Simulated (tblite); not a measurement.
C₄H₉BN₂Si: geometry relaxation (part 1 of 2)

- system: C₄H₉BN₂Si
- method: GFN2-xTB geometry optimisation, gas phase (tblite 0.8.0)

It belongs to a series of runs on one base structure; here: constitutional isomer.

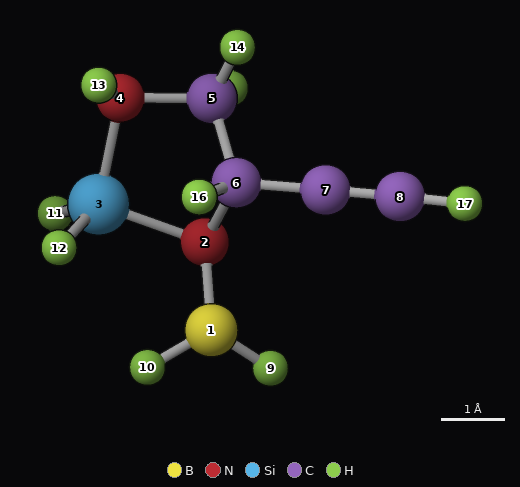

Figure 1. The structure as given in the input (ball-and-stick view, seen at a tilt; atoms are numbered from 1 in the order of the input).

Results in brief:

| quantity | value |
| --- | --- |
| outcome | converged |
| total energy | −597.8776 eV |
| hardware | 1 CPU thread, shared host |
| wall time | 0.84 s |
| peak memory | 0.18 GiB |

The input:
```
{"job": {"kind": "relax", "xc": "GFN2-xTB", "basis": "xTB"}, "charge": 0, "multiplicity": 1}
B     -0.862600     1.699800    -0.952300
N     -0.699200     0.671500     0.137100
Si    -1.712800    -0.796600    -0.164600
N     -0.580100    -2.026100     0.479400
C      0.522900    -1.174000     0.950800
C      0.591200    -0.026800    -0.007400
C      1.730300     0.835100     0.244300
C      2.683600     1.560200     0.444000
H     -0.602200     2.817000    -0.634300
H     -1.799400     1.549400    -1.667200
H     -2.988300    -0.767100     0.527000
H     -1.820400    -0.900000    -1.623100
H     -0.229300    -2.621300    -0.293700
H      1.476000    -1.728900     1.012600
H      0.211200    -0.865700     1.976300
H      0.562700    -0.417300    -1.037200
H      3.509400     2.202900     0.598300
```

The first line tells a small driver script what to run in tblite; the rest is the geometry in Å.

Run as:
```bash
OMP_NUM_THREADS=1 python <driver script> task.json out
```

Log:
```
step      E/eV     max force
  0    -595.81430    2.926
  1    -596.07777    4.588
  2    -596.31610    3.157
  3    -596.55313    1.108
  4    -596.69690    1.140
  5    -596.79233    0.986
  6    -596.88297    1.002
  7    -596.99539    1.281
  8    -597.11676    1.210
  9    -597.22805    1.020
 10    -597.33248    0.857
 11    -597.42667    0.694
 12    -597.48595    0.813
 13    -597.51783    0.506
 14    -597.53726    0.379
 15    -597.55606    0.354
 16    -597.57758    0.447
 17    -597.60094    0.499
 18    -597.62545    0.427
 19    -597.64712    0.343
 20    -597.66304    0.260
 21    -597.67467    0.264
 22    -597.68702    0.308
 23    -597.69967    0.251
 24    -597.70933    0.265
 25    -597.71705    0.205
 26    -597.72292    0.164
 27    -597.72737    0.167
 28    -597.73116    0.177
 29    -597.73405    0.158
 30    -597.73671    0.164
 31    -597.73988    0.176
 32    -597.74367    0.173
 33    -597.74733    0.191
 34    -597.75040    0.181
 35    -597.75290    0.086
 36    -597.75459    0.096
 37    -597.75587    0.174
 38    -597.75717    0.084
 39    -597.75877    0.067
 40    -597.75987    0.067
 41    -597.76071    0.087
 42    -597.76153    0.098
 43    -597.76285    0.101
 44    -597.76494    0.119
 45    -597.76781    0.130
 46    -597.77114    0.129
 47    -597.77463    0.120
 48    -597.77857    0.149
 49    -597.78349    0.274
 50    -597.78665    0.381
 51    -597.78865    0.508
 52    -597.79674    0.431
 53    -597.80162    0.212
 54    -597.80766    0.292
 55    -597.81558    0.528
 56    -597.82064    0.144
 57    -597.82601    0.186
 58    -597.83077    0.315
 59    -597.83577    0.170
 60    -597.83993    0.367
 61    -597.84393    0.197
 62    -597.84697    0.180
 63    -597.85093    0.171
 64    -597.85328    0.106
 65    -597.85582    0.089
 66    -597.85728    0.107
 67    -597.85848    0.097
 68    -597.85969    0.126
 69    -597.86059    0.101
 70    -597.86171    0.068
 71    -597.86237    0.066
 72    -597.86338    0.082
 73    -597.86415    0.072
 74    -597.86494    0.058
 75    -597.86547    0.044
 76    -597.86580    0.039
 77    -597.86603    0.051
 78    -597.86625    0.038
 79    -597.86646    0.031
 80    -597.86667    0.032
 81    -597.86685    0.038
 82    -597.86705    0.044
 83    -597.86725    0.033
 84    -597.86743    0.025
 85    -597.86756    0.021
 86    -597.86768    0.027
 87    -597.86783    0.044
 88    -597.86804    0.062
 89    -597.86829    0.068
 90    -597.86853    0.053
 91    -597.86873    0.045
 92    -597.86897    0.054
 93    -597.86932    0.065
 94    -597.86978    0.078
 95    -597.87023    0.068
 96    -597.87055    0.039
 97    -597.87076    0.033
 98    -597.87099    0.060
 99    -597.87126    0.056
100    -597.87151    0.057
101    -597.87168    0.031
102    -597.87181    0.027
103    -597.87196    0.037
104    -597.87215    0.042
105    -597.87233    0.042
106    -597.87248    0.028
107    -597.87262    0.036
108    -597.87285    0.075
109    -597.87327    0.091
110    -597.87400    0.089
111    -597.87428    0.044
112    -597.87451    0.045
113    -597.87479    0.043
114    -597.87520    0.056
115    -597.87558    0.064
116    -597.87580    0.027
117    -597.87590    0.027
118    -597.87597    0.028
119    -597.87607    0.027
120    -597.87621    0.028
121    -597.87637    0.027
122    -597.87651    0.021
123    -597.87660    0.021
124    -597.87667    0.022
125    -597.87676    0.020
126    -597.87690    0.031
127    -597.87707    0.033
128    -597.87723    0.031
129    -597.87736    0.032
130    -597.87744    0.025
131    -597.87750    0.030
132    -597.87755    0.019
133    -597.87758    0.015
134    -597.87761    0.009
```

Trajectory as extended XYZ (Å, eV, eV/Å), 13 of the 135 frames kept, from step=0 to step=134:
```
17
Properties=species:S:1:pos:R:3:forces:R:3 step=0 energy=-595.81430
B    -0.8626    1.6998   -0.9523   -1.4940   0.3490   2.4920
N    -0.6992    0.6715    0.1371   -0.8080  -0.5670  -2.7220
Si   -1.7128   -0.7966   -0.1646    0.1350  -0.1270   0.5400
N    -0.5801   -2.0261    0.4794   -0.1170   0.5040  -0.9880
C     0.5229   -1.1740    0.9508   -0.1470  -1.3170   0.8320
C     0.5912   -0.0268   -0.0074    0.5150   1.3500   0.4540
C     1.7303    0.8351    0.2443    1.4270   1.1090   0.0600
C     2.6836    1.5602    0.4440   -1.2080  -0.8750  -0.3020
H    -0.6022    2.8170   -0.6343    0.6690  -0.4870  -0.5340
H    -1.7994    1.5494   -1.6672    0.5230   0.1110  -0.1300
H    -2.9883   -0.7671    0.5270    0.1640   0.0610   0.1210
H    -1.8204   -0.9000   -1.6231   -0.1820  -0.2770  -0.0120
H    -0.2293   -2.6213   -0.2937   -0.3470   0.2650   0.7780
H     1.4760   -1.7289    1.0126   -0.3570   0.1080  -0.0070
H     0.2112   -0.8657    1.9763    0.4440   0.1270  -0.6840
H     0.5627   -0.4173   -1.0372    1.0420  -0.1040   0.0940
H     3.5094    2.2029    0.5983   -0.2600  -0.2290   0.0100
17
Properties=species:S:1:pos:R:3:forces:R:3 step=11 energy=-597.42667
B    -1.0208    1.7580   -0.8387   -0.3180  -0.0300   0.0520
N    -0.7069    0.5011   -0.3102    0.2580  -0.0460  -0.5310
Si   -1.7809   -0.8903   -0.3005   -0.1190   0.0180  -0.3730
N    -0.6324   -1.9577    0.4517    0.0040  -0.0010  -0.1100
C     0.4867   -1.1677    0.9394    0.2100   0.2590  -0.1270
C     0.6593    0.0367   -0.0332    0.0250  -0.3090   0.1840
C     1.6677    1.0144    0.3633   -0.4070  -0.5210  -0.2100
C     2.6881    1.6308    0.4690    0.1990   0.2020   0.1240
H    -0.3242    2.6711   -0.6229    0.1670   0.0510  -0.2070
H    -2.0265    1.8611   -1.4785    0.3100   0.0240   0.4990
H    -2.9207   -0.7316    0.6298    0.2910   0.0320  -0.2960
H    -2.0833   -1.1945   -1.7398   -0.0120  -0.0290   0.6580
H    -0.3161   -2.7281   -0.1210   -0.0510  -0.0410   0.1910
H     1.3915   -1.7745    0.9764    0.0730   0.0440   0.0280
H     0.2746   -0.8104    1.9548   -0.1210   0.0080  -0.1790
H     1.0841   -0.4179   -0.9673   -0.3530   0.3010   0.2120
H     3.5528    2.2114    0.6178   -0.1560   0.0370   0.0820
17
Properties=species:S:1:pos:R:3:forces:R:3 step=22 energy=-597.68702
B    -0.9606    1.7881   -0.8022    0.1550  -0.1220   0.1940
N    -0.6508    0.4733   -0.4452   -0.0610   0.1100  -0.1600
Si   -1.7447   -0.9039   -0.3799    0.0070   0.0090   0.1240
N    -0.6233   -1.9563    0.4095    0.1350  -0.0450  -0.0310
C     0.4933   -1.1597    0.8807    0.0930   0.1000  -0.0210
C     0.6911   -0.0184   -0.1294   -0.0580   0.1300  -0.1890
C     1.6546    0.9678    0.3106    0.0270  -0.1190  -0.0950
C     2.6000    1.6599    0.5538    0.0590   0.0500  -0.0150
H    -0.1539    2.6532   -0.7572   -0.1330  -0.2690  -0.0700
H    -2.0731    1.9862   -1.1083   -0.0230   0.0810  -0.0060
H    -2.8297   -0.6149    0.5472   -0.0970   0.0660   0.0780
H    -2.2204   -1.3880   -1.6705    0.1070   0.0190  -0.0990
H    -0.3591   -2.8592    0.0509   -0.0960   0.0610   0.0100
H     1.4211   -1.7193    0.9960   -0.0750  -0.1890   0.0070
H     0.2182   -0.7348    1.8512    0.0560   0.0570   0.0110
H     1.1118   -0.4480   -1.0614   -0.0480  -0.0350   0.1240
H     3.4186    2.2860    0.7445   -0.0470   0.0950   0.1370
17
Properties=species:S:1:pos:R:3:forces:R:3 step=34 energy=-597.75040
B    -0.9481    1.7752   -0.7797    0.0090  -0.0360  -0.0100
N    -0.6388    0.4549   -0.4796    0.0510  -0.0730   0.0310
Si   -1.7529   -0.8921   -0.3501   -0.0140  -0.0770   0.0030
N    -0.6367   -1.9369    0.4543    0.0530   0.0070   0.0140
C     0.5232   -1.1592    0.8484    0.0180   0.0440  -0.0350
C     0.7099   -0.0513   -0.2140    0.0390   0.0040   0.0580
C     1.6754    0.9384    0.2155    0.1290   0.0820   0.0960
C     2.5437    1.6850    0.5700   -0.1160  -0.0700   0.0170
H    -0.0950    2.5745   -0.8309   -0.0180   0.0840  -0.0310
H    -2.0781    2.0297   -0.9747    0.0800   0.0160   0.0040
H    -2.8522   -0.5560    0.5470   -0.0230   0.0060   0.0030
H    -2.1403   -1.3736   -1.6734   -0.0480  -0.0180  -0.0480
H    -0.4180   -2.8612    0.1235   -0.0640   0.0180   0.0200
H     1.4159   -1.7772    0.9652   -0.0460   0.0380  -0.0670
H     0.2993   -0.6819    1.8105    0.0800   0.0060  -0.0530
H     1.1024   -0.5131   -1.1373   -0.0670  -0.0090   0.0410
H     3.2835    2.3569    0.8953   -0.0630  -0.0210  -0.0420
17
Properties=species:S:1:pos:R:3:forces:R:3 step=45 energy=-597.76781
B    -0.9168    1.7759   -0.7798   -0.0600  -0.0590  -0.0750
N    -0.6241    0.4508   -0.4830   -0.0060  -0.0460  -0.0430
Si   -1.7557   -0.8814   -0.3514   -0.0180  -0.0990  -0.0330
N    -0.6500   -1.9080    0.4846    0.0370  -0.0560  -0.0370
C     0.5563   -1.1738    0.8162    0.0120  -0.0530   0.0560
C     0.7225   -0.0670   -0.2425    0.0630  -0.0110   0.0920
C     1.6720    0.9269    0.2091   -0.0050  -0.0200  -0.0250
C     2.4768    1.7036    0.6336    0.0630   0.0730  -0.0340
H    -0.0683    2.5693   -0.8899    0.0960   0.0790   0.0140
H    -2.0431    2.0551   -0.9382   -0.0310  -0.0050  -0.0050
H    -2.8733   -0.5440    0.5198   -0.0330   0.0520   0.0280
H    -2.1589   -1.3812   -1.6726    0.0400   0.0360   0.0470
H    -0.5001   -2.8721    0.2391   -0.0490   0.0580   0.0650
H     1.4306   -1.8245    0.8646    0.0010   0.0050  -0.0470
H     0.4302   -0.6956    1.7965   -0.0240  -0.0510  -0.0420
H     1.1113   -0.5340   -1.1643   -0.0740   0.1070  -0.0060
H     3.1838    2.4121    0.9481   -0.0120  -0.0080   0.0430
17
Properties=species:S:1:pos:R:3:forces:R:3 step=56 energy=-597.82064
B    -0.8971    1.7646   -0.8392    0.0000  -0.0140   0.0210
N    -0.6291    0.4551   -0.4576    0.0170  -0.0110   0.0260
Si   -1.7727   -0.8716   -0.3391    0.0350   0.0270  -0.0030
N    -0.6243   -1.9030    0.3971    0.0450  -0.0470  -0.1260
C     0.6135   -1.2470    0.7421    0.0570  -0.0020   0.0360
C     0.7294   -0.0402   -0.2123    0.0290  -0.0550   0.0470
C     1.6560    0.9559    0.3044   -0.0980   0.0050  -0.1050
C     2.4377    1.7864    0.6717   -0.0510  -0.0840   0.0630
H    -0.0296    2.5464   -0.9368    0.0070   0.0060  -0.0150
H    -2.0090    2.0590   -1.0575   -0.0410  -0.0350  -0.0010
H    -2.9071   -0.4778    0.4968    0.0280   0.0160   0.0370
H    -2.2027   -1.3990   -1.6412    0.0510   0.0490   0.0150
H    -0.6813   -2.8843    0.6006   -0.0790   0.0920   0.0640
H     1.4656   -1.9217    0.6185    0.0200   0.0200  -0.0450
H     0.6037   -0.9114    1.7903   -0.0030   0.0790  -0.0620
H     1.1232   -0.4044   -1.1772    0.0400   0.0190   0.0790
H     3.1170    2.5050    1.0294   -0.0570  -0.0640  -0.0310
```

Hardware used: one thread of Arm Neoverse V2. The machine was shared with other jobs.
